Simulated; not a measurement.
**Run report: HfNH4SCl2F, geometry relaxation (part 1 of 2)**

System: HfNH4SCl2F.
Method: RKS B3LYP-D4/def2-SVP.

The input holds or restrains some coordinates. It belongs to a series of runs on one base structure; here: pulled along the bonds that form and break, towards end B. Figures and captions count atoms from 1; the log counts them from 0 in places.

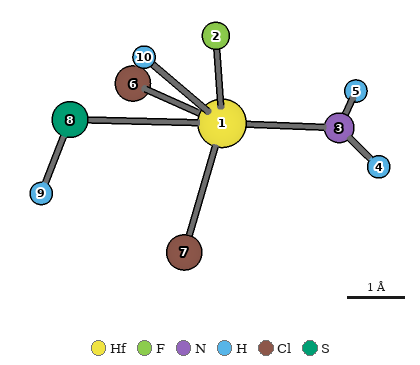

**Figure 1.** The input geometry (ball-and-stick view, seen at a tilt; atoms are numbered from 1 in the order of the input). Sticks mark near contacts. Bond lengths as drawn: Cl–Hf 2.52 Å, F–Hf 2.33 Å, Hf–N 2.21 Å, Hf–S 2.85 Å, H–Hf 2.51 Å, H–N 1.06 Å and H–S 1.40 Å.

Input
```yaml
crystal:
  periodic: [false, false, false]
  atoms:
    - { symbol: Hf, position_ang: [0.0, 0.0, 0.0] }
    - { symbol: F, position_ang: [0.0, 0.0, 2.33] }
    - { symbol: "N", position_ang: [2.084, 0.0, -0.7359] }
    - { symbol: H, position_ang: [2.5823, -0.918, -0.9166] }
    - { symbol: H, position_ang: [2.5853, 0.918, -0.9082] }
    - { symbol: Cl, position_ang: [-1.1869, 2.0563, -0.8392] }
    - { symbol: Cl, position_ang: [-1.1869, -2.0563, -0.8392] }
    - { symbol: S, position_ang: [-2.7046, 0.0, 0.8987] }
    - { symbol: H, position_ang: [-3.4602, -0.8728, 0.1067] }
    - { symbol: H, position_ang: [-1.3065, 0.0, 2.1468] }
basis:
  gaussian: { orbitals: def2-SVP }
hamiltonian:
  xc: b3lyp
  dispersion: d4
relax:
  f_tol: 0.15
  max_steps: 25
  restrain:
    - { distance: [0, 7], at: 2.55, k: 30.0 }
    - { distance: [9, 1], at: 0.92, k: 30.0 }
    - { distance: [0, 1], at: 3.18, k: 30.0 }
    - { distance: [9, 7], at: 2.6, k: 30.0 }
```

Machine: 4 threads of Arm Neoverse V2, 24 GiB of memory available, shared host.

Launched with:
```bash
dft run input.yaml --threads 4 --pin off --max-ram 5120MiB --backend cpu --events-out ev --progress --plain --runs-dir out
```

What the program printed
```
The last accepted step is kept in [file] (removed where the run ends without a failure and the disk answers)
Engine: dft, aarch64-unknown-linux-gnu
Functional definition: B3LYP
  parameter a0 = 0.2
  parameter ax = 0.72
  parameter ac = 0.81
  exchange = (1 - a0 - ax)*slater_x + ax*b88_x + a0*exact_x
  correlation = (1 - ac)*vwn_rpa_c + ac*lyp_c
1388 factors; integrals over basis functions are off by at most 3.7e-4 eV
mean field evaluation 1: about -41439.2948 eV, gradient 7.0e1 eV
mean field evaluation 2: about -41296.9264 eV, gradient 2.2e2 eV
mean field evaluation 4: about -41449.3447 eV, gradient 2.1e1 eV
mean field evaluation 8: about -41450.6034 eV, gradient 4.7e-1 eV
mean field evaluation 16: about -41450.6040 eV, gradient 1.0e-4 eV
mean field -41450.60397690 eV, -1523.2815999227 hartree, gradient 2.2e-5 eV, S^2 0.000000; 0 other end points of the search recorded, 0 dependent functions left out
the calculation of the forces begins
reference -41450.60433274 eV, -1523.2816129993 hartree; 41, 41 occupied and 93, 93 virtual orbitals, 1388 factors
relax step   1: F+E_penalty+E_count = -41451.06806642 eV  Δ(F+E_penalty+E_count) = +0.000e0 eV  max|allowed force component| = 2.445e0 eV/Å  E_restraint = 22.48180468 eV  max|allowed force component, restraints' pulls added| = 2.847e1 eV/Å  Δτ_max = 0.0000 Å  (31 SCF iters, accepted)
  distance Hf 0 - S 7 = 2.8500 Å
  distance H 9 - F 1 = 1.3193 Å
  distance Hf 0 - F 1 = 2.3300 Å
  distance H 9 - S 7 = 1.8741 Å
these checks for a lower state are left out or cut short: starts, cluster_reference, orbital_swaps, neighbouring_geometries, increment
1388 factors; integrals over basis functions are off by at most 7.9e-4 eV
mean field -41450.83050770 eV, -1523.2899247759 hartree, gradient 2.4e-5 eV, S^2 0.000000; 0 other end points of the search recorded, 0 dependent functions left out
[... from here on the field's lines of each further geometry are left out, up to the last ...]
relax step   2: F+E_penalty+E_count = -41451.29130880 eV  Δ(F+E_penalty+E_count) = -2.232e-1 eV  max|allowed force component| = 3.089e0 eV/Å  E_restraint = 8.51665440 eV  max|allowed force component, restraints' pulls added| = 1.788e1 eV/Å  Δτ_max = 0.1943 Å  (40 SCF iters, accepted)
relax step   3: F+E_penalty+E_count = -41451.52172428 eV  Δ(F+E_penalty+E_count) = -2.304e-1 eV  max|allowed force component| = 1.968e0 eV/Å  E_restraint = 1.81788337 eV  max|allowed force component, restraints' pulls added| = 6.767e0 eV/Å  Δτ_max = 0.1947 Å  (39 SCF iters, accepted)
relax step   4: F+E_penalty+E_count = -41452.23510515 eV  Δ(F+E_penalty+E_count) = -7.134e-1 eV  max|allowed force component| = 2.129e0 eV/Å  E_restraint = 0.11343743 eV  max|allowed force component, restraints' pulls added| = 2.318e0 eV/Å  Δτ_max = 0.1949 Å  (37 SCF iters, accepted)
relax step   5: F+E_penalty+E_count = -41452.82077920 eV  Δ(F+E_penalty+E_count) = -5.857e-1 eV  max|allowed force component| = 7.759e-1 eV/Å  E_restraint = 0.03143410 eV  max|allowed force component, restraints' pulls added| = 1.821e0 eV/Å  Δτ_max = 0.1950 Å  (38 SCF iters, accepted)
relax step   6: F+E_penalty+E_count = -41453.18827696 eV  Δ(F+E_penalty+E_count) = -3.675e-1 eV  max|allowed force component| = 4.914e-1 eV/Å  E_restraint = 0.02303875 eV  max|allowed force component, restraints' pulls added| = 1.483e0 eV/Å  Δτ_max = 0.1905 Å  (37 SCF iters, accepted)
relax step   7: F+E_penalty+E_count = -41453.45246461 eV  Δ(F+E_penalty+E_count) = -2.642e-1 eV  max|allowed force component| = 5.260e-1 eV/Å  E_restraint = 0.01422835 eV  max|allowed force component, restraints' pulls added| = 1.129e0 eV/Å  Δτ_max = 0.1999 Å  (37 SCF iters, accepted)
relax step   8: F+E_penalty+E_count = -41453.65258650 eV  Δ(F+E_penalty+E_count) = -2.001e-1 eV  max|allowed force component| = 4.681e-1 eV/Å  E_restraint = 0.00414368 eV  max|allowed force component, restraints' pulls added| = 4.681e-1 eV/Å  Δτ_max = 0.1996 Å  (36 SCF iters, accepted)
relax step   9: F+E_penalty+E_count = -41453.80997398 eV  Δ(F+E_penalty+E_count) = -1.574e-1 eV  max|allowed force component| = 3.973e-1 eV/Å  E_restraint = 0.00262539 eV  max|allowed force component, restraints' pulls added| = 3.672e-1 eV/Å  Δτ_max = 0.1993 Å  (37 SCF iters, accepted)
relax step  10: F+E_penalty+E_count = -41453.86737786 eV  Δ(F+E_penalty+E_count) = -5.740e-2 eV  max|allowed force component| = 3.910e-1 eV/Å  E_restraint = 0.00253479 eV  max|allowed force component, restraints' pulls added| = 1.105e-1 eV/Å  Δτ_max = 0.1981 Å  (31 SCF iters, accepted)
relax step  11: F+E_penalty+E_count = -41453.85908103 eV  Δ(F+E_penalty+E_count) = +8.297e-3 eV  max|allowed force component| = 7.760e-1 eV/Å  E_restraint = 0.00406605 eV  max|allowed force component, restraints' pulls added| = 7.760e-1 eV/Å  Δτ_max = 0.1935 Å  (31 SCF iters, rejected (line search))
relax step  12: F+E_penalty+E_count = -41453.87471244 eV  Δ(F+E_penalty+E_count) = -7.335e-3 eV  max|allowed force component| = 3.734e-1 eV/Å  E_restraint = 0.00347801 eV  max|allowed force component, restraints' pulls added| = 2.624e-1 eV/Å  Δτ_max = 0.0944 Å  (31 SCF iters, accepted)
relax step  13: F+E_penalty+E_count = -41453.88336793 eV  Δ(F+E_penalty+E_count) = -8.655e-3 eV  max|allowed force component| = 3.682e-1 eV/Å  E_restraint = 0.00353176 eV  max|allowed force component, restraints' pulls added| = 2.760e-1 eV/Å  Δτ_max = 0.1000 Å  (32 SCF iters, accepted)
relax step  14: F+E_penalty+E_count = -41453.89752337 eV  Δ(F+E_penalty+E_count) = -1.416e-2 eV  max|allowed force component| = 4.635e-1 eV/Å  E_restraint = 0.00371925 eV  max|allowed force component, restraints' pulls added| = 4.635e-1 eV/Å  Δτ_max = 0.1496 Å  (31 SCF iters, accepted)
relax step  15: F+E_penalty+E_count = -41453.92201771 eV  Δ(F+E_penalty+E_count) = -2.449e-2 eV  max|allowed force component| = 8.156e-1 eV/Å  E_restraint = 0.00448946 eV  max|allowed force component, restraints' pulls added| = 8.156e-1 eV/Å  Δτ_max = 0.1953 Å  (31 SCF iters, accepted)
relax step  16: F+E_penalty+E_count = -41453.98363516 eV  Δ(F+E_penalty+E_count) = -6.162e-2 eV  max|allowed force component| = 6.612e-1 eV/Å  E_restraint = 0.00526033 eV  max|allowed force component, restraints' pulls added| = 6.612e-1 eV/Å  Δτ_max = 0.1947 Å  (31 SCF iters, accepted)
relax step  17: F+E_penalty+E_count = -41454.02994014 eV  Δ(F+E_penalty+E_count) = -4.630e-2 eV  max|allowed force component| = 4.679e-1 eV/Å  E_restraint = 0.00399424 eV  max|allowed force component, restraints' pulls added| = 4.679e-1 eV/Å  Δτ_max = 0.1938 Å  (31 SCF iters, accepted)
relax step  18: F+E_penalty+E_count = -41454.11078585 eV  Δ(F+E_penalty+E_count) = -8.085e-2 eV  max|allowed force component| = 4.416e-1 eV/Å  E_restraint = 0.01171711 eV  max|allowed force component, restraints' pulls added| = 1.134e0 eV/Å  Δτ_max = 0.1950 Å  (31 SCF iters, accepted)
relax step  19: F+E_penalty+E_count = -41454.16937097 eV  Δ(F+E_penalty+E_count) = -5.859e-2 eV  max|allowed force component| = 5.434e-1 eV/Å  E_restraint = 0.01165891 eV  max|allowed force component, restraints' pulls added| = 1.029e0 eV/Å  Δτ_max = 0.1957 Å  (31 SCF iters, accepted)
relax step  20: F+E_penalty+E_count = -41454.21740262 eV  Δ(F+E_penalty+E_count) = -4.803e-2 eV  max|allowed force component| = 4.084e-1 eV/Å  E_restraint = 0.00805880 eV  max|allowed force component, restraints' pulls added| = 6.418e-1 eV/Å  Δτ_max = 0.1949 Å  (30 SCF iters, accepted)
relax step  21: F+E_penalty+E_count = -41454.28348884 eV  Δ(F+E_penalty+E_count) = -6.609e-2 eV  max|allowed force component| = 4.268e-1 eV/Å  E_restraint = 0.00543022 eV  max|allowed force component, restraints' pulls added| = 1.877e-1 eV/Å  Δτ_max = 0.2000 Å  (37 SCF iters, accepted)
relax step  22: F+E_penalty+E_count = -41454.29974828 eV  Δ(F+E_penalty+E_count) = -1.626e-2 eV  max|allowed force component| = 6.571e-1 eV/Å  E_restraint = 0.00689226 eV  max|allowed force component, restraints' pulls added| = 8.769e-1 eV/Å  Δτ_max = 0.1995 Å  (37 SCF iters, accepted)
relax step  23: F+E_penalty+E_count = -41454.33724266 eV  Δ(F+E_penalty+E_count) = -3.749e-2 eV  max|allowed force component| = 4.467e-1 eV/Å  E_restraint = 0.00498100 eV  max|allowed force component, restraints' pulls added| = 1.647e-1 eV/Å  Δτ_max = 0.2000 Å  (32 SCF iters, accepted)
relax step  24: F+E_penalty+E_count = -41454.34520439 eV  Δ(F+E_penalty+E_count) = -7.962e-3 eV  max|allowed force component| = 5.020e-1 eV/Å  E_restraint = 0.00620159 eV  max|allowed force component, restraints' pulls added| = 1.668e-1 eV/Å  Δτ_max = 0.0994 Å  (31 SCF iters, accepted)
the calculation of the forces begins
reference -41453.89396609 eV, -1523.4025047953 hartree; 41, 41 occupied and 93, 93 virtual orbitals, 1388 factors
relax step  25: F+E_penalty+E_count = -41454.34754955 eV  Δ(F+E_penalty+E_count) = -2.345e-3 eV  max|allowed force component| = 4.875e-1 eV/Å  E_restraint = 0.00618992 eV  max|allowed force component, restraints' pulls added| = 1.443e-1 eV/Å  Δτ_max = 0.1014 Å  (32 SCF iters, accepted)
```

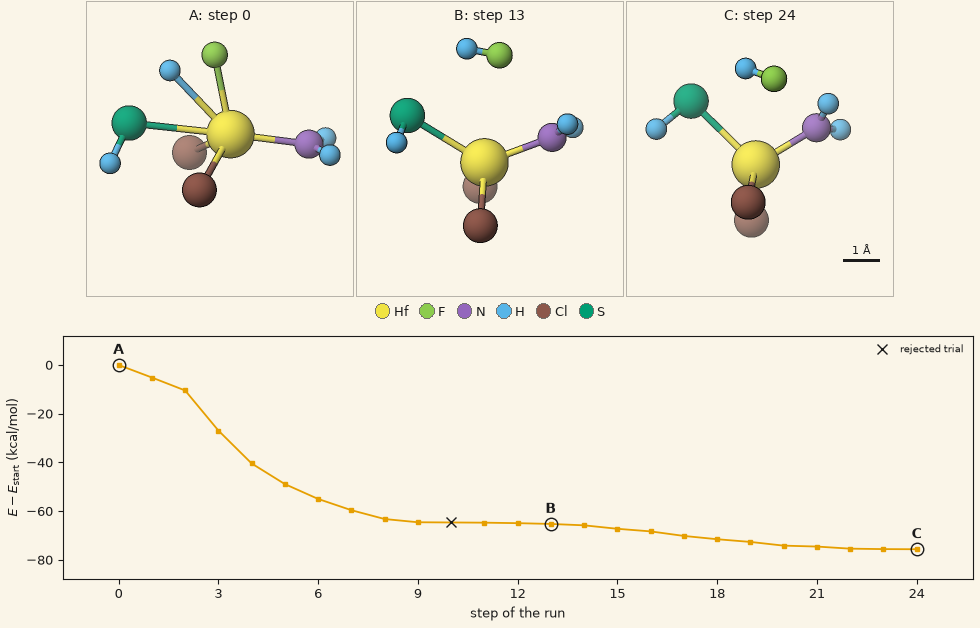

**Figure 2.** Frames of the restrained relaxation (ball-and-stick view, seen at a tilt) above the curves, on which the letters mark them (the first geometry is step 0 here and step 1 in the log).

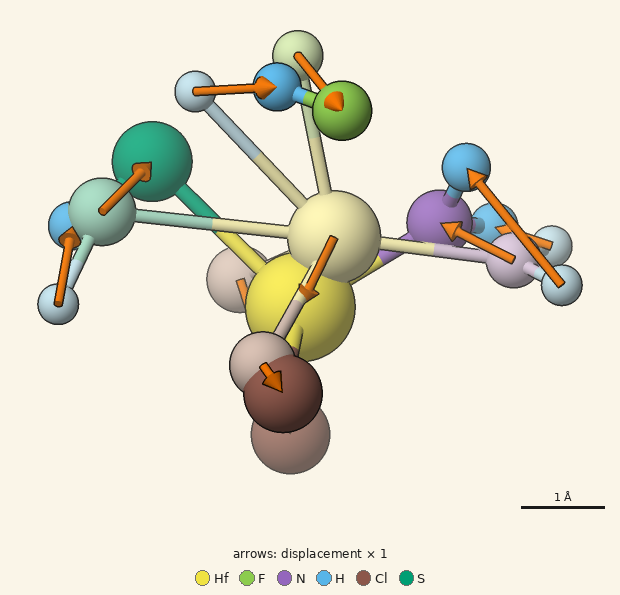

**Figure 3.** Start (faint) and end (solid) with the displacements as orange arrows, at true length (ball-and-stick view, seen at a tilt). The two geometries are laid on each other by the best rigid fit. The atom that moves furthest after the best rigid fit is Cl6 (1.99 Å). Largest moves by element: Cl 1.99 Å, H 1.88 Å, F 1.51 Å, S 1.13 Å, N 1.04 Å, Hf 0.96 Å. Among the contacts that change: Hf1–F2 2.330 → 3.178 Å, Hf1–H10 2.513 → 3.147 Å, F2–H10 1.319 → 0.931 Å, Hf1–S8 2.850 → 2.533 Å. New bonds form: F2–H10 (1.32 → 0.93 Å). Bonds break: Hf1–F2 (2.33 → 3.18 Å). Among the angles that change: N3–Hf1–S8 178.9° → 103.3°, Cl6–Hf1–S8 70.0° → 110.2°, Hf1–S8–H9 109.5° → 93.6°. The energy falls by 75.6 kcal/mol in 24 geometry steps. Largest force component: 2.4 eV/Å at the start, 0.49 eV/Å at the end. The line search rejected the trial step at point 10 (counted from 0) and went back. (Atoms are counted from 1 in the order of the input.)

```
  distance Hf 0 - S 7 = 2.5334 Å
  distance H 9 - F 1 = 0.9312 Å
  distance Hf 0 - F 1 = 3.1777 Å
  distance H 9 - S 7 = 2.5973 Å
1388 factors; integrals over basis functions are off by at most 1.1e-3 eV
mean field -41453.89361077 eV, -1523.4024917376 hartree, gradient 1.1e-5 eV, S^2 0.000000; 1 other end points of the search recorded, 0 dependent functions left out
the calculation of the forces begins
reference -41453.89396609 eV, -1523.4025047953 hartree; 41, 41 occupied and 93, 93 virtual orbitals, 1388 factors
Total energy: -41454.34790487 eV, -1523.4191867377 hartree
Atom 0 at    -0.533538     0.055486    -0.777389 Å, force    -0.318271     0.053149     0.487509 eV/Å
Atom 1 at     0.362658    -1.504682     1.841846 Å, force     0.189242    -0.027643    -0.200361 eV/Å
Atom 2 at     1.280809     0.513469    -0.083050 Å, force     0.098323     0.144314    -0.051505 eV/Å
Atom 3 at     1.716424    -0.046534     0.650699 Å, force     0.024950    -0.049546     0.024719 eV/Å
Atom 4 at     1.909198     1.264959    -0.373778 Å, force    -0.071341    -0.085118     0.028361 eV/Å
Atom 5 at    -0.917134     1.502869    -2.595330 Å, force    -0.003902    -0.026505     0.016180 eV/Å
Atom 6 at    -0.841217    -2.214209    -1.375390 Å, force     0.003318     0.012292    -0.027565 eV/Å
Atom 7 at    -2.064148     0.650676     1.151651 Å, force     0.353211    -0.278591    -0.388740 eV/Å
Atom 8 at    -3.120332    -0.040548     0.640366 Å, force     0.088174     0.049472     0.055933 eV/Å
Atom 9 at    -0.386219    -1.054286     2.163475 Å, force    -0.363704     0.208176     0.055470 eV/Å
Dipole moment:     0.228580     0.162452     0.240902 e Å
```

Trajectory as extended XYZ (Å, eV, eV/Å), 22 of the 25 frames kept, from step=1 to step=25
```
10
Properties=species:S:1:pos:R:3:forces:R:3 step=1 energy=-41451.06807
Hf    0.0000    0.0000    0.0000   -1.2128   0.0387  -0.4139
F     0.0000    0.0000    2.3300   -1.7141   0.2150  -2.4448
N     2.0840    0.0000   -0.7359   -2.3010  -0.0159   0.9555
H     2.5823   -0.9180   -0.9166   -0.1866   1.8077   0.0428
H     2.5853    0.9180   -0.9082   -0.1999  -1.8048   0.0190
Cl   -1.1869    2.0563   -0.8392    1.9705  -1.0324   0.1608
Cl   -1.1869   -2.0563   -0.8392    1.9203   0.9371   0.0142
S    -2.7046    0.0000    0.8987    0.2004   1.2190   0.9249
H    -3.4602   -0.8728    0.1067    1.1620  -0.2364   1.2102
H    -1.3065    0.0000    2.1468    0.3611  -1.1280  -0.4687
10
Properties=species:S:1:pos:R:3:forces:R:3 step=2 energy=-41451.29131
Hf   -0.0992    0.0001   -0.1641   -0.5592  -0.0919   0.3143
F    -0.0494    0.0028    2.4907   -3.0889   0.0901  -2.3344
N     2.0549   -0.0001   -0.7255   -2.1785  -0.0042   0.4705
H     2.5773   -0.8979   -0.9151   -0.2629   1.5555   0.1498
H     2.5801    0.8978   -0.9070   -0.2735  -1.5582   0.1328
Cl   -1.1644    2.0498   -0.8419    1.5949  -0.1656  -0.3850
Cl   -1.1649   -2.0505   -0.8434    1.4832   0.2219  -0.5040
S    -2.7224    0.0305    0.7812    0.4839   0.8329   1.1491
H    -3.4568   -0.8902    0.1090    0.5318  -0.4566   0.4738
H    -1.1486   -0.0152    2.2591    2.2693  -0.4240   0.5330
10
Properties=species:S:1:pos:R:3:forces:R:3 step=3 energy=-41451.52172
Hf   -0.1971   -0.0013   -0.2959    0.5605  -0.1501   0.5379
F    -0.0997    0.0011    2.6217    0.6736   0.0978  -0.9384
N     2.0117    0.0000   -0.7243   -1.9677  -0.0076   0.1879
H     2.5692   -0.8719   -0.9091   -0.4105   1.2251   0.2325
H     2.5716    0.8721   -0.9015   -0.4197  -1.2281   0.2242
Cl   -1.1369    2.0609   -0.8599    1.1132   0.7953  -0.7502
Cl   -1.1408   -2.0591   -0.8631    0.9305  -0.6645  -0.8845
S    -2.7113    0.0477    0.6738    0.4940   0.9448   1.2382
H    -3.4539   -0.9024    0.1096    0.1386  -0.8112   0.0765
H    -1.0062   -0.0199    2.3918   -1.1125  -0.2016   0.0758
```

The B3LYP-D4/def2-SVP relaxation behind this (10 atoms in its input) needed 99 s on 4 threads of Arm Neoverse V2. The machine was shared with other jobs. The program was a development build.
